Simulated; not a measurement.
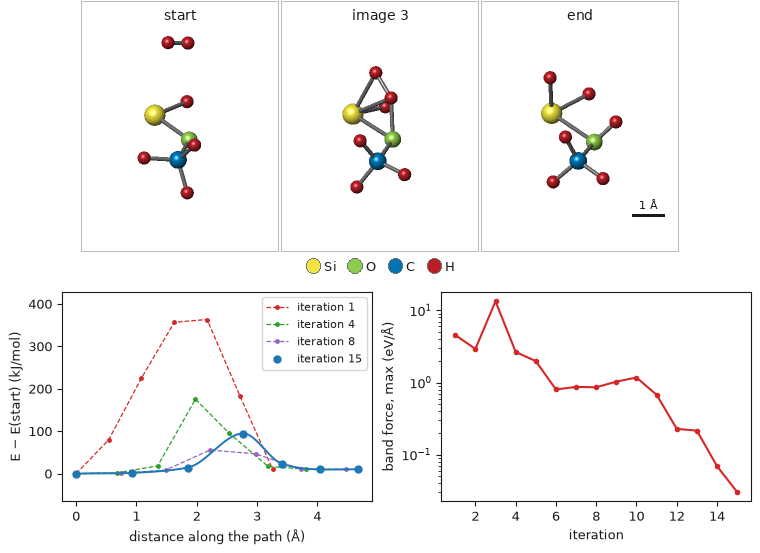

NEB run on CH6OSi, made up of CH4OSi and H2. Images are numbered from 0 (start) to 6 (end). The plot follows the band through its iterations. The picture is a ball-and-stick view, seen from a free direction.

All numbers below come from RKS PBE0-D4/def2-SVP.

The input:
```yaml
crystal:
  periodic: [false, false, false]
  atoms:
    - {symbol: Si, position_ang: [-0.473379, -0.529739, 1.216153]}
    - {symbol: O, position_ang: [0.355919, -0.612842, -0.209298]}
    - {symbol: C, position_ang: [1.427133, 0.253295, -0.515036]}
    - {symbol: H, position_ang: [-2.637227, 0.247333, 0.062876]}
    - {symbol: H, position_ang: [-1.434180, -1.671142, 0.870208]}
    - {symbol: H, position_ang: [-2.380907, 0.874207, 0.394808]}
    - {symbol: H, position_ang: [1.173797, 0.844753, -1.398356]}
    - {symbol: H, position_ang: [2.316981, -0.340464, -0.736623]}
    - {symbol: H, position_ang: [1.651964, 0.934601, 0.315268]}
basis:
  gaussian: {orbitals: def2-SVP}
hamiltonian: {xc: pbe0, dispersion: d4}
neb:
  images: 5
  climbing: true
  max_iterations: 40
  initial_path: idpp
  final_atoms:
    - {symbol: Si, position_ang: [-0.753234, -0.910371, 1.364737]}
    - {symbol: O, position_ang: [-0.071832, -0.446980, -0.468445]}
    - {symbol: C, position_ang: [1.035711, 0.459380, -0.503686]}
    - {symbol: H, position_ang: [-0.809968, -0.097648, -0.978672]}
    - {symbol: H, position_ang: [-1.970531, -1.496426, 0.653948]}
    - {symbol: H, position_ang: [-1.379214, 0.489063, 1.434995]}
    - {symbol: H, position_ang: [1.399215, 0.547953, -1.527789]}
    - {symbol: H, position_ang: [1.802918, 0.020431, 0.131361]}
    - {symbol: H, position_ang: [0.747034, 1.434599, -0.106449]}
```

Launched with:
```bash
dft run in.yaml --threads 2 --pin off --events-out ev --progress --plain --max-ram 4352MiB
```

Q: How did the profile develop, and is the result final?

A: The run is converged, with reservations. The band converged in 15 iterations. The largest component of the band force went from 4.6 to 0.03 eV/Å. The climbing image converged on the top of the path. The largest force component is 0.51 eV/Å at the start and 0.38 eV/Å at the end; unless such forces sit on atoms held in place, that end is no minimum, and the barrier measured from it can be far off. The first iteration put the highest image at 363.4 kJ/mol. The highest point, image 3, lies 94.7 kJ/mol above the start and 84.2 kJ/mol above the end; the end is at +10.5 kJ/mol relative to the start.

Limits of the set-up: the start holds two separate molecules, 2.4 Å apart at their closest, whose relative position is a soft coordinate.

Cost: 2 min on 2 threads of Arm Neoverse V1 (shared host).
